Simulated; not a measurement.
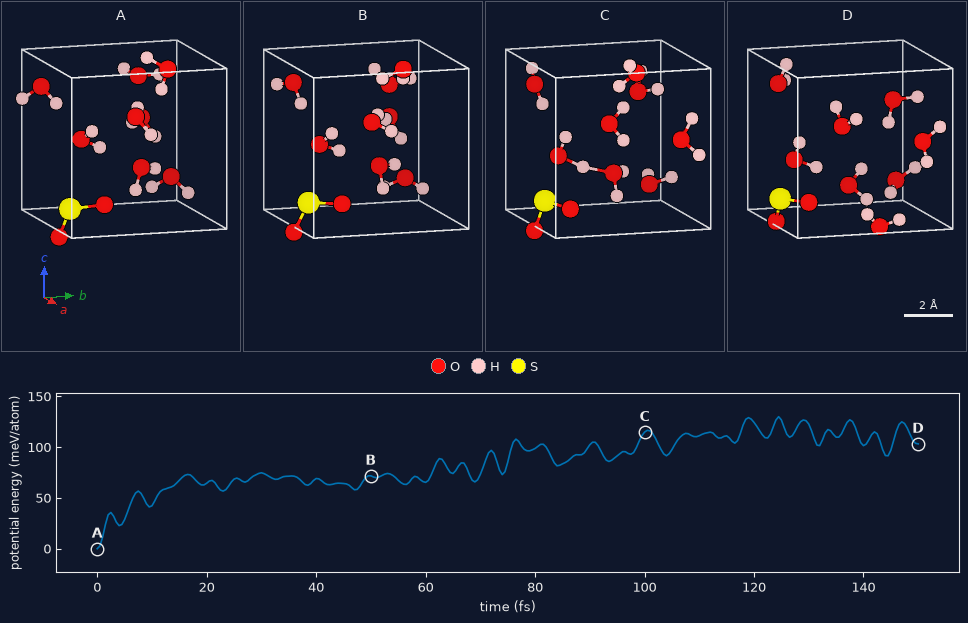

First-principles dynamics of a periodic cell with 8 H2O + 1 SO2 at 1.101 g/cm³, 150 fs long. Frames (A at 0 fs, B at 50 fs, C at 100 fs, D at 150 fs) and the history of the run. The picture is a ball-and-stick view of the simulation cell, seen slightly off an axis. Atoms that leave the cell re-enter on the other side.

These are results of DFT PBE-D3(BJ), scalar-relativistic, plane waves, PAW, not measurements. Set-up: plane-wave cutoff 420 eV; k-point mesh 1 × 1 × 1; Fermi-Dirac smearing 0.02 eV; Langevin thermostat (NVT); set temperature 1000 K; time step 0.5 fs; friction 0.02 per fs.

What happens in this trajectory?

Root-mean-square distances from the starting positions over the second half, with the common drift of all atoms taken out: H 1.28 Å, O 0.79 Å, S 0.61 Å. The heavy atoms stay within a fraction of a molecule's size of their starting places, while the hydrogen atoms travel further, as molecules turn; so short a run doesn't tell a liquid from a solid. Over the second half the temperature averages 943 K (spread ±114 K). The potential energy still changes at the end, so equilibrium isn't shown. The potential energy in the second half lies on average 107 meV per atom above the first frame.

Limits of the set-up: the periodic images lie only 6.8 Å apart, so the values are limited by the cell's size.

Timing: the PBE-D3(BJ) dynamics run behind this (27 atoms in its input) needed 9.6 min (wall time) on one thread of Arm Neoverse V1, with a peak memory of 0.37 GiB. Launch command: `dft run input.yaml --threads 1 --pin off --max-ram 3072MiB --backend cpu --events-out ev --progress --plain --runs-dir out`. The host was shared, so the time is rough. The program was a development build.
